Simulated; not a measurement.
## What AlAs (model cell, started as CsCl type) distorts into

Which phase does AlAs (model cell, started as CsCl type) fall into along its unstable mode, and how much energy does it gain?

Calculated with an electronic-structure code; DFT PBE, scalar-relativistic, plane waves, PAW; PAW set soft_1.

The structure was built from a prototype and need not be the compound's stable phase.

## (1) The structure

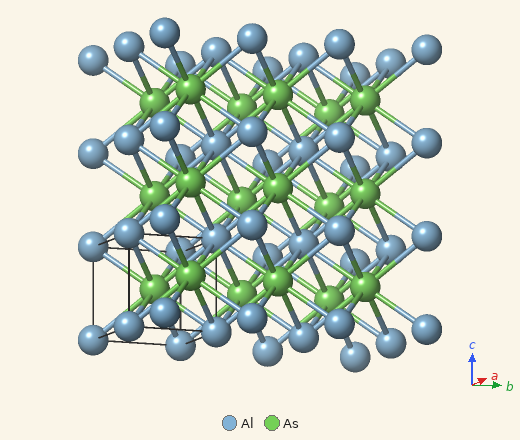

Start, viewed from a free direction; aluminium light blue, arsenic green. 2×3×3 cells are drawn. Some periodic images of atoms are drawn too.

## (2) Phonons on a q mesh

The cell comes from relaxations at this level that are not shown. Stability and thermal properties need the whole zone. Linear response on a 4×4×4 q mesh gives force constants as far as a supercell of that size would.

Input file input.yaml:

```yaml
crystal:
  lattice:
    - [3.2886624373, 0.0, 0.0]
    - [0.0, 3.2886624373, 0.0]
    - [0.0, 0.0, 3.2886624373]
  atoms:
    - { symbol: Al, position: [0.0, 0.0, 0.0] }
    - { symbol: As, position: [0.5, 0.5, 0.5] }
kpoints:
  mp_grid: { grid: [12, 12, 12] }
hamiltonian:
  xc: pbe
  pseudopotentials: { kind: paw, paw: { folder: soft_1 } }
scf:
  occupations: { method: methfessel_paxton, width: 0.2 }
output:
  eigenvalues: true
phonons:
  method: dfpt
  qmesh: [4, 4, 4]
  temperatures: { t_max: 1000, t_step: 50 }
  qpath:
    path:
      - [[0.0, 0.0, 0.0], [0.0, 0.5, 0.0], [0.5, 0.5, 0.0], [0.0, 0.0, 0.0], [0.5, 0.5, 0.5], [0.0, 0.5, 0.0]]
      - [[0.5, 0.5, 0.5], [0.5, 0.5, 0.0]]
    npoints: 10
```

Run with:

```
dft run input.yaml --threads 4 --pin off --max-ram 10240MiB --backend cpu --events-out ev --progress --plain --runs-dir out
```

Numbers of over 12 decimals in the logs are rounded to 6 here.

The log of the run:

```text
Engine: dft, x86_64-unknown-linux-gnu
Pseudopotentials: kind: paw
Pseudopotential: Al, paw, valence charge 3, recommended cutoff 420 eV (normal), soft_1/Al.paw
Pseudopotential: As, paw, valence charge 15, recommended cutoff 420 eV (normal), soft_1/As.paw
Functional definition: PBE
  parameter kappa = 0.804
  parameter beta = 0.066725
  exchange = pbe_x(kappa = kappa, mu = beta*pi^2/3)
  correlation = pbe_c(beta = beta)
Crystal: 2 atoms, lattice volume = 35.568 Å³
Basis set: ecut = 420 eV, 739 PW (Γ), exchange–correlation on 48×48×48 points (8 copies of the dense FFT grid, shifted against one another)
Bands: 13, of which v1, the nominal top of the filled ones, is band 9 counted from 1 (8 counted from 0)
Symmetry: 48 space group operations
k-points: 84 of 1728
Non-local potential: Al, projectors of the file, l = 0: 2, l = 1: 2, l = 2: 1
Non-local potential: As, projectors of the file, l = 0: 2, l = 1: 2, l = 2: 3, l = 3: 1
PAW form: soft (Blöchl's): semilocal exchange-correlation on the pseudo side does not see the compensation charge
PAW one-centre angular grid: Al, 110 points (default); XC on 64 Gauss nodes
PAW one-centre angular grid: As, 590 points (default); XC on 64 Gauss nodes
Initial density: superposition of atomic densities (chi_scale 0.1, normalization cell, long waves kept (reshape's long-wave potential 0.00 eV rms))
Initial wavefunctions: pseudopotential atomic-orbital guess
Functional: x = pbe(κ = 0.804, μ = 0.219515), c = pbe(β = 0.066725)
SCF iter   1: F=—  HF=-5393.396591 eV  |F-HF|=—  |Δ(HF+E_count)|=         —  Δρ=1.84e-2  dr2=1.13e-1  ethr=3.10e-3  ⟨swp⟩=5.1  Hψ=12709  notcnv=0  defer=1
automatic band count: the SCF goes on with 17 bands, as 13 were too few: the levels above may hold too much charge
preconditioner: auto → none  [metal: Δε(μ)=0.062 eV  Ē_g=13.396 eV  σ=0.200 eV  W_gap=0.25  n_scr=6 (ndim 8)  ℏωp=17.6 eV  f_vac=0.000  D(μ)=1.23/eV (n_scr^D=6)  sad-step TF]
SCF iter   2: F=—  HF=-5393.386699 eV  |F-HF|=—  |Δ(HF+E_count)|=   9.89e-3  S|Δr|=    0.00e0  Δρ=1.22e-2  dr2=5.39e-2  ethr=6.26e-4  ⟨swp⟩=1.8  Hψ=2232  notcnv=0  defer=143
SCF iter   3: F=—  HF=-5393.367057 eV  |F-HF|=—  |Δ(HF+E_count)|=   1.96e-2  S|Δr|=    0.00e0  Δρ=1.49e-3  dr2=1.26e-3  ethr=2.99e-4  ⟨swp⟩=2.6  Hψ=1869  notcnv=0  defer=143
SCF iter   4: F=—  HF=-5393.366770 eV  |F-HF|=—  |Δ(HF+E_count)|=   2.87e-4  S|Δr|=    0.00e0  Δρ=5.26e-4  dr2=8.55e-5  ethr=7.01e-6  ⟨swp⟩=2.3  Hψ=1653  notcnv=0  defer=143
SCF iter   5: F=—  HF=-5393.366775 eV  |F-HF|=—  |Δ(HF+E_count)|=   4.78e-6  S|Δr|=    0.00e0  Δρ=1.06e-4  dr2=2.00e-6  ethr=4.75e-7  ⟨swp⟩=2.0  Hψ=1980  notcnv=0  defer=143
SCF iter   6: F=—  HF=-5393.366774 eV  |F-HF|=—  |Δ(HF+E_count)|=   1.23e-6  S|Δr|=    0.00e0  Δρ=3.47e-5  dr2=4.84e-7  ethr=1.11e-8  ⟨swp⟩=2.0  Hψ=1996  notcnv=0  defer=144
SCF iter   7: F=—  HF=-5393.366774 eV  |F-HF|=—  |Δ(HF+E_count)|=   1.03e-7  S|Δr|=    0.00e0  Δρ=4.25e-6  dr2=5.46e-9  ethr=2.69e-9  ⟨swp⟩=2.0  Hψ=1937  notcnv=0  defer=144
SCF iter   8: F=-5393.366774 eV  HF=-5393.366774 eV  |F-HF|=9.09e-13  |Δ(HF+E_count)|=  5.23e-10  S|Δr|=    0.00e0  Δρ=1.75e-7  dr2=6.16e-12  ethr=1.00e-12  ⟨swp⟩=8.5  Hψ=8086  notcnv=0
SCF 1 converged in 8 iterations: F = -5393.366774 eV  dr2 = 6.16e-12
  greatest PAW one-centre occupation: 0.999 electrons in one spin orbital (limit 2), on the As atom at site 1 (counted from 0), in its partial waves of l = 2
Initial density: read from a saved state, or passed on in memory by an earlier SCF of this step, an earlier step, the calling program or the single point that the run made first
iter 1 solved again at ethr=4.64e-8 eV; its pass at ethr=3.10e-3 eV (dr2=8.36e-6 eV) is discarded
SCF iter   1: F=—  HF=-5393.366774 eV  |F-HF|=—  |Δ(HF+E_count)|=         —  Δρ=2.95e-7  dr2=1.54e-11  ethr=4.64e-8  ⟨swp⟩=3.0  Hψ=8750  notcnv=0
eigensolver tolerance schedule: the retry pair's looser diagonalisation over-reported the residual by 541816.47 of it (diagonalisation noise at an unbounded share of the residual, at the tolerance the schedule requests for it); recorded, not acted on — ethr = c·dr2/N_el stays at c = 1.0e-1
preconditioner: auto → none  [metal: Δε(μ)=0.049 eV  Ē_g=9.709 eV  σ=0.200 eV  W_gap=0.20  n_scr=6 (ndim 8)  ℏωp=17.6 eV  f_vac=0.000  D(μ)=1.23/eV (n_scr^D=6)]
SCF iter   2: F=—  HF=-5393.366774 eV  |F-HF|=—  |Δ(HF+E_count)|=   8.62e-8  S|Δr|=    0.00e0  Δρ=2.16e-7  dr2=2.78e-11  ethr=1.00e-12  ⟨swp⟩=2.9  Hψ=2201  notcnv=0
SCF iter   3: F=-5393.366774 eV  HF=-5393.366774 eV  |F-HF|=1.82e-12  |Δ(HF+E_count)|=  7.28e-12  S|Δr|=    0.00e0  Δρ=1.13e-7  dr2=5.86e-12  ethr=1.00e-12  ⟨swp⟩=2.0  Hψ=3117  notcnv=0
SCF 2 converged in 3 iterations: F = -5393.366774 eV  dr2 = 5.86e-12
phonons: the bands overlap, so this run is a metal and interpolates without the dipole-dipole term. If the crystal is really an insulator or semiconductor, its LO-TO splitting is missing
NSCF: frozen V_eff on 84 k-points
NSCF: frozen V_eff on 196 k-points
DFPT response loops at q = (0, 0, 0) (fractional): preconditioner auto → Kerker (q_TF=auto, 2.436 Å⁻¹) (partly filled bands, converged f_vac=0.000); β = 1.00, the filter's whole step (`scf.mixing.beta` (0.50) is not read by the response loops under this deck's `scf.mixing.preconditioner`; to damp them name `kerker` or `kerker_dos`, under which they read `scf.mixing.beta`, and type it under 1.00, their step now; both keys bind the ground state too); Broyden in place of MSR1
NSCF: frozen V_eff on 1176 k-points
DFPT response loops at q = (0, 0, 0.25) (fractional): mixed as the last ones told, above
NSCF: frozen V_eff on 686 k-points
DFPT response loops at q = (0, 0, -0.5) (fractional): mixed as the last ones told, above
NSCF: frozen V_eff on 2016 k-points
DFPT response loops at q = (0, 0.25, 0.25) (fractional): mixed as the last ones told, above
NSCF: frozen V_eff on 1176 k-points
DFPT response loops at q = (0, 0.25, -0.5) (fractional): mixed as the last ones told, above
NSCF: frozen V_eff on 686 k-points
DFPT response loops at q = (0, -0.5, -0.5) (fractional): mixed as the last ones told, above
NSCF: frozen V_eff on 1872 k-points
DFPT response loops at q = (0.25, 0.25, 0.25) (fractional): mixed as the last ones told, above
NSCF: frozen V_eff on 2016 k-points
DFPT response loops at q = (0.25, 0.25, -0.5) (fractional): mixed as the last ones told, above
NSCF: frozen V_eff on 1176 k-points
DFPT response loops at q = (0.25, -0.5, -0.5) (fractional): mixed as the last ones told, above
NSCF: frozen V_eff on 392 k-points
DFPT response loops at q = (-0.5, -0.5, -0.5) (fractional): mixed as the last ones told, above
SCF converged after 8 iterations
Stability not checked: this state was not tested for a lower state beside it, because cold or Methfessel-Paxton smearing, or corrected tetrahedra, fill the levels in a way that the test cannot read (fill_not_monotonic; see scf.lower_state_search)
Free energy (F): -5393.366774 eV
Harris-Foulkes:  -5393.366774 eV  (|F-HF|=9.09e-13)
Internal energy: -5393.365349 eV  (E = F + TS)
E sigma→0 (E₀):  -5393.366418 eV
Entropy (-TS):   -0.001425 eV (-0.712 meV/atom)
Fermi energy:    10.069525 eV
--- Per-component energies (eV) ---
  E_band       = -220.822227
  E_kinetic    = 118.864232
  E_local      = -2115.953533  (includes V_loc(G=0)·N_el)
  E_nonlocal   = -383.100888
  E_hartree    = 1189.008195
  E_xc         = -107.921322
  E_vxc        = -102.751989  (∫ρ·V_xc dr)
  E_paw        = -2482.724525  (= ΣΔE_a)
  E_vpaw       = -115.896548  (= ΣTr[D̂ρ^β])
  E_aug_tail   = -0.000014  (compensation charges beyond the density's cutoff)
  E_ewald      = -1611.537493
  E_smearing   = -0.001425  (= −TS)
  E_closure    = -0.000000  (closes the sum)
  Σ components = -5393.366774   (vs F -5393.366774, Δ=0.00e0)
--- Band table (eV; the first three rows and the last of 84) ---
  k-point 0: bands = [... 5 lower, -3.7836, 9.2892, 9.2892, 9.2892, 9.4619, 13.4018, 13.4018, 20.5074, ... 4 higher]
  k-point 1: bands = [... 5 lower, -3.7009, 7.8698, 9.3663, 9.3663, 10.3325, 13.4948, 14.1909, 19.9259, ... 4 higher]
  k-point 2: bands = [... 5 lower, -3.4570, 6.2069, 9.5925, 9.5925, 10.8792, 13.7738, 15.9629, 18.7072, ... 4 higher]
  k-point 83: bands = [... 5 lower, 1.2469, 6.6055, 6.6055, 6.6055, 9.3300, 9.3300, 9.3300, 9.9330, ... 4 higher]
--- Phonons (Γ-DFPT): 2 representative perturbations + reference (Σ response iterations 6) ---
  ASR residual: 7.461e-5 → 0.000e0 eV/Å²; symmetrization residual: 2.512e-6 eV/Å²
  ASR residual per site (eV/Å²): 1.34e-5 7.46e-5
  Γ frequencies (cm⁻¹): 0.00 0.00 0.00 121.07 121.07 121.07
--- Phonons (arbitrary-q DFPT): 10 irreducible q on the 4×4×4 mesh ---
  q = [0.0000, 0.0000, 0.0000] (star 1, of the zone-centre solve; hermiticity 4.70e-6, symmetrization 4.77e-11): -0.00 -0.00 -0.00 121.07 121.07 121.07
  q = [0.0000, 0.0000, 0.2500] (star 6, 4 solved perturbations in 1848 linear systems a pass and spin channel, the states on 588 of 1728 k-point pairs; hermiticity 3.03e-6, symmetrization 6.13e-12): -24.73 -24.73 79.07 110.33 110.33 132.02
  q = [0.0000, 0.0000, -0.5000] (star 3, 4 solved perturbations in 1078 linear systems a pass and spin channel, the states on 343 of 1728 k-point pairs; hermiticity 6.45e-14, symmetrization 7.12e-12): -66.40 -66.40 101.96 118.13 118.13 159.42
  q = [0.0000, 0.2500, 0.2500] (star 12, 4 solved perturbations in 3108 linear systems a pass and spin channel, the states on 1008 of 1728 k-point pairs; hermiticity 2.74e-6, symmetrization 1.71e-12): -25.66 19.83 42.04 103.29 142.36 152.59
  q = [0.0000, 0.2500, -0.5000] (star 12, 6 solved perturbations on 588 of 1728 k-point pairs; hermiticity 6.69e-7, symmetrization 1.46e-13): -118.30 -52.89 77.04 86.30 142.74 163.82
  q = [0.0000, -0.5000, -0.5000] (star 3, 4 solved perturbations in 1078 linear systems a pass and spin channel, the states on 343 of 1728 k-point pairs; hermiticity 3.96e-7, symmetrization 2.11e-13): -159.40 38.59 64.59 64.59 158.69 158.69
  q = [0.2500, 0.2500, 0.2500] (star 8, 2 solved perturbations on 936 of 1728 k-point pairs; hermiticity 1.11e-6, symmetrization 2.38e-12): -118.98 31.90 31.90 129.58 129.58 144.96
  q = [0.2500, 0.2500, -0.5000] (star 12, 4 solved perturbations in 3108 linear systems a pass and spin channel, the states on 1008 of 1728 k-point pairs; hermiticity 2.32e-7, symmetrization 6.13e-13): -75.54 42.37 66.67 133.14 148.82 172.44
  q = [0.2500, -0.5000, -0.5000] (star 6, 4 solved perturbations in 1848 linear systems a pass and spin channel, the states on 588 of 1728 k-point pairs; hermiticity 7.07e-7, symmetrization 2.16e-12): -84.44 80.60 80.60 127.12 156.64 156.64
  q = [-0.5000, -0.5000, -0.5000] (star 1, 2 solved perturbations on 196 of 1728 k-point pairs; hermiticity 1.02e-13, symmetrization 2.96e-11): 121.84 121.84 121.84 186.81 186.81 186.81
  sum rule: each row above includes the acoustic sum rule's correction from the zone centre's row sums; it moved no ω² by more than (0.52 cm⁻¹)²
  mesh force constants: q→R imaginary residual 3.25e-18; ASR residual 7.461e-5 → 0.000e0 eV/Å²; symmetrization residual 1.332e-15 eV/Å²
  interpolated dispersion: 62 rows × 6 modes
  density of states and harmonic sums: on the 20×20×20 q-mesh, interpolated from the force constants of a 4×4×4 supercell (no non-analytic term)
  largest difference from the sums on the solved wave vectors: F 2.54e-3 eV, S 6.10e-6 and C_V 3.55e-6 eV/K
  zero-point energy: 0.031417 eV/cell   skipped modes (ω ≤ 0): 354, of them read as no rigid motion or as one in doubt: 351 (1.302e0 modes/cell left out, lowest -159.40 cm⁻¹)   left out of the sums: 2.17e-1 of the cell's modes: C_V's classical limit lies that fraction below 3 k_B per atom; for a crystal, a wire or a layer, F and S can be off by more, and a phonons.interpolated_qmesh denser along its periods is the remedy for the sampling
```

Elapsed: 2 min, on 4 threads of Intel Xeon Platinum 8488C (Sapphire Rapids), shared host; peak memory 1.5 GiB; 7.6 min of CPU time.

Numbers from this step:

| Property | Result |
| --- | --- |
| volume per atom | 17.78 Å³ |
| gap on the k-mesh | 0 eV |
| sum-rule residual before enforcement | 7.46e-5 eV/Å² |
| lowest frequency on the path | -159.4 cm⁻¹ |
| point group | m-3m |
| highest frequency on the path or at a solved wavevector | 186.8 cm⁻¹ |
| highest optical mode at the zone centre (no LO-TO term) | 121.1 cm⁻¹ |
| lowest optical zone-centre mode | 121.1 cm⁻¹ |
| lowest mode on the q mesh (acoustic modes at Γ apart) | -159.4 cm⁻¹ |

Frequencies (cm⁻¹) solved at each irreducible wavevector; negative means imaginary. Frequencies by wavevector, by row:

```csv
q in reciprocal lattice units,star,mode 1,mode 2,mode 3,mode 4,mode 5,mode 6
0 0 0,1,0,0,0,121.1,121.1,121.1
0 0 0.25,6,-24.7,-24.7,79.1,110.3,110.3,132
0 0 -0.5,3,-66.4,-66.4,102,118.1,118.1,159.4
0 0.25 0.25,12,-25.7,19.8,42,103.3,142.4,152.6
0 0.25 -0.5,12,-118.3,-52.9,77,86.3,142.7,163.8
0 -0.5 -0.5,3,-159.4,38.6,64.6,64.6,158.7,158.7
0.25 0.25 0.25,8,-119,31.9,31.9,129.6,129.6,145
0.25 0.25 -0.5,12,-75.5,42.4,66.7,133.1,148.8,172.4
0.25 -0.5 -0.5,6,-84.4,80.6,80.6,127.1,156.6,156.6
-0.5 -0.5 -0.5,1,121.8,121.8,121.8,186.8,186.8,186.8
```

Interpolated from a 4×4×4 q mesh. Phonon branches along the path, in cm⁻¹:

```csv
point,branch 1,branch 2,branch 3,branch 4,branch 5,branch 6
Γ,0,0,0,121,121,121
X,-66,-66,102,118,118,159
M,-159,39,65,65,159,159
Γ,0,0,0,121,121,121
R,122,122,122,187,187,187
X,-66,-66,102,118,118,159
jump to R,122,122,122,187,187,187
M,-159,39,65,65,159,159
```

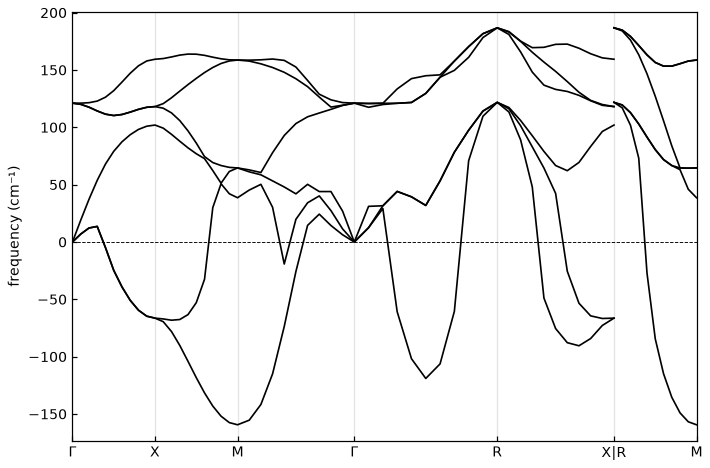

Phonon branches along the path.

Symmetry leaves 10 wavevectors to solve. The lowest mode among them, the acoustic zeros apart, lies at q = (0, -0.5, -0.5) and is imaginary, 159.4i cm⁻¹, so the energy falls along it.

## (3) The mode frozen in, largest atomic shift 0 Å

The mode followed lies at q = (0, -0.5, -0.5) with frequency 159.4i cm⁻¹, the softest among the wavevectors solved. At small amplitude the distorted cell has space group no. 129 by a symmetry search on the positions. The undistorted cell that holds it gives the zero of energy on the same k mesh.

System of this step: AlAs (model cell, started as CsCl type). It takes space group Pm-3m (No. 221, cubic). Conventional cell: a = 3.289 Å, b = 3.289 Å, c = 3.289 Å, α = 90.00°, β = 90.00°, γ = 90.00°. Al has 8 As at 2.85 Å nearest. Nearest to As lie 8 Al at 2.85 Å. Farther neighbours are not listed.

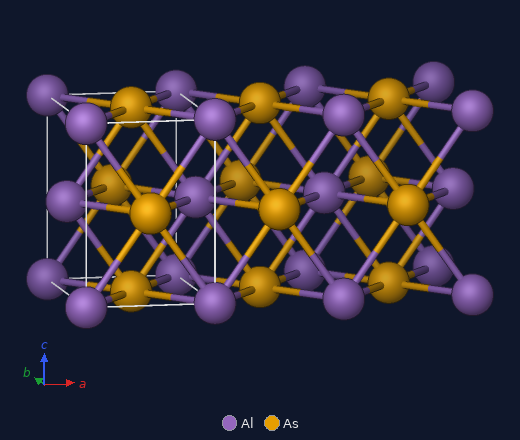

The cell of this step (aluminium purple, arsenic orange). 3×1×1 cells are drawn. Some periodic images of atoms are drawn too.

input.yaml, the sections that differ from step 2:

```yaml
crystal:
  lattice:
    - [-3.2886624373, 0.0, 0.0]
    - [0.0, -3.2886624373, -3.2886624373]
    - [0.0, -3.2886624373, 3.2886624373]
  atoms:
    - { symbol: Al, position: [0.0, 0.5, 0.5] }
    - { symbol: Al, position: [0.0, 0.0, 0.0] }
    - { symbol: As, position: [0.5, 1.0, 0.5] }
    - { symbol: As, position: [0.5, 0.5, 0.0] }
kpoints:
  mp_grid: { grid: [12, 10, 10] }
output:
  forces: true
  stress: true
  eigenvalues: true
# hamiltonian, scf: as in step 2
# phonons: removed
```

The log of the run:

```text
[...]
Crystal: 4 atoms, lattice volume = 71.136 Å³
Basis set: ecut = 420 eV, 1419 PW (Γ), exchange–correlation on 48×64×64 points (8 copies of the dense FFT grid, shifted against one another)
Bands: 22, of which v1, the nominal top of the filled ones, is band 18 counted from 1 (17 counted from 0)
Symmetry: 32 space group operations
[...]
k-points: 147 of 1200
[...]
--- Band table (eV; the first three rows and the last of 147) ---
  k-point 0: bands = [... 14 lower, 6.3185, 9.2876, 9.2883, 9.2883, 9.4622, 12.4316, 13.4012, 13.4020]
  k-point 1: bands = [... 14 lower, 6.8010, 8.3088, 8.9607, 9.3433, 10.4132, 12.3291, 13.6094, 13.8462]
  k-point 2: bands = [... 14 lower, 7.3000, 7.8969, 8.2403, 9.5088, 11.3077, 12.0344, 14.2425, 14.9078]
  k-point 146: bands = [... 14 lower, 4.3956, 4.3956, 6.3182, 6.3182, 12.4330, 12.4330, 17.4129, 17.4129]
[key lines of the parts left out:]
SCF converged after 7 iterations
Free energy (F): -10786.748129 eV
Fermi energy:    10.057667 eV
P = ⅓ Tr σ = 0.0241 GPa (0.241 kbar)
```

The job ended after 2 s (4 threads; peak memory 0.52 GiB).

Numbers from this step:

```
pressure                         : 0.02413 GPa
energy from the undistorted cell : 0 meV/atom
```

The run ends at a pressure of 0.02 GPa.

## (4) The mode frozen in, largest atomic shift 0.6 Å

The atoms are moved along the unstable eigenvector, the largest shift by 0.6 Å, with the cell fixed.

input.yaml: that of step 3 with these lines changed.

```diff
@@ -8,4 +8,4 @@
     - { symbol: Al, position: [0.0, 0.0, 0.0] }
-    - { symbol: As, position: [0.5, 1.0, 0.5] }
-    - { symbol: As, position: [0.5, 0.5, 0.0] }
+    - { symbol: As, position: [0.3175550056, 1.0, 0.5] }
+    - { symbol: As, position: [0.6824449944, 0.5, 0.0] }
 kpoints:
```

The log of the run:

```text
[...]
Crystal: 4 atoms, lattice volume = 71.136 Å³
Basis set: ecut = 420 eV, 1419 PW (Γ), exchange–correlation on 48×64×64 points (8 copies of the dense FFT grid, shifted against one another)
Bands: 22, of which v1, the nominal top of the filled ones, is band 18 counted from 1 (17 counted from 0)
Symmetry: 16 space group operations
[...]
k-points: 147 of 1200
[...]
--- Band table (eV; the first three rows and the last of 147) ---
  k-point 0: bands = [... 14 lower, 6.2111, 8.6929, 8.6929, 9.4554, 10.5484, 11.2041, 13.2613, 13.7968]
  k-point 1: bands = [... 14 lower, 6.6748, 8.0091, 8.4269, 9.6959, 11.1423, 11.2224, 13.6143, 13.7551]
  k-point 2: bands = [... 14 lower, 7.0245, 7.7224, 7.8078, 9.9097, 11.2531, 12.3376, 13.6732, 14.4790]
  k-point 146: bands = [... 14 lower, 4.8196, 4.8196, 5.0475, 5.0475, 14.6450, 14.6450, 15.2142, 15.2142]
[key lines of the parts left out:]
SCF converged after 7 iterations
Free energy (F): -10787.448814 eV
Fermi energy:    10.022687 eV
P = ⅓ Tr σ = 4.6380 GPa (46.380 kbar)
```

Wall time 2.6 s (4 threads); peak memory 0.54 GiB.

This step gave:

| Property | Result |
| --- | --- |
| pressure | 4.638 GPa |
| energy from the undistorted cell | -174.9 meV/atom |

The energy, extrapolated to zero smearing, is -174.93 meV/atom against the undistorted cell.

The run ends at a pressure of 4.64 GPa, with forces up to 0.17 eV/Å.

## (5) Energy along the mode, all amplitudes (two of the runs are shown above)

An imaginary frequency means negative curvature, so the energy should fall and then rise again as anharmonic terms take over.

Numbers from this step:

```
depth at the lowest point sampled  : 174.9 meV/atom
largest atomic shift at that point : 0.6 Å
```

Table of energy from the parent by largest atomic shift:

```csv
largest atomic shift (Å),energy from the parent (meV/atom)
0.000,0
0.040,-2.58
0.080,-10.5
0.140,-32.1
0.220,-68.1
0.320,-115
0.450,-162
0.600,-175
```

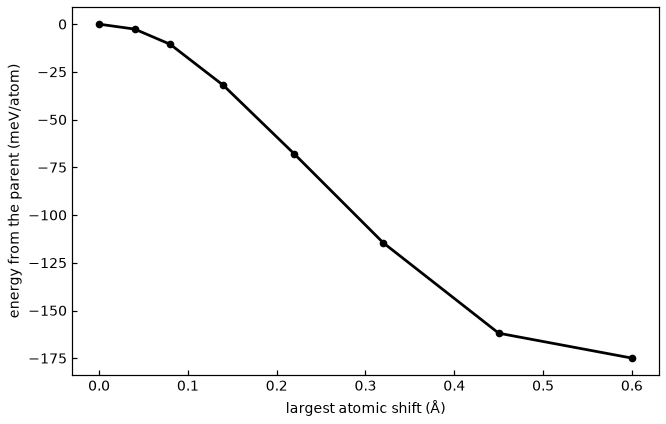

Energy from the parent, plotted against largest atomic shift.

Displacement at unit largest shift by atom:

```csv
atom,x (Å),y (Å),z (Å),size
Al1,0.00,0.00,0.00,0.00
Al2,0.00,0.00,0.00,0.00
As3,1.00,0.00,0.00,1.00
As4,-1.00,0.00,0.00,1.00
```

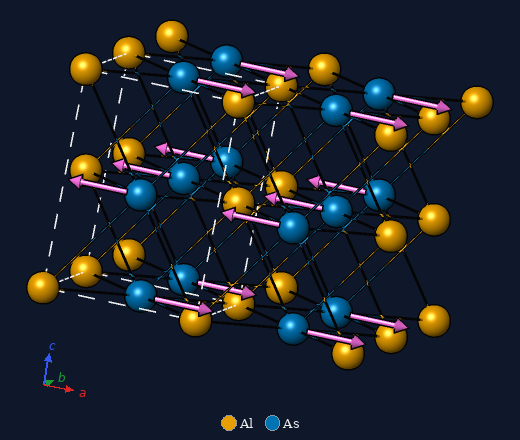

Displacement at unit largest shift as arrows, the longest 1 Å. 2×2×1 cells are drawn. Some periodic images of atoms are drawn too.

The lowest of the steps tried is the last one, at 0.6 Å, 175 meV/atom below the parent; the bottom of the well need not coincide with a step.

[end of part 1 of 3]

[Logs are printed without paths, hosts, clocks, repeated set-up lines and the standing remarks that a program may print on its own settings, such as how far it seeks lower states.]

[Hosts, paths, dates, database ids (printed as entryN), source tags and the programs' standing remarks are cut or masked in the printed files.]
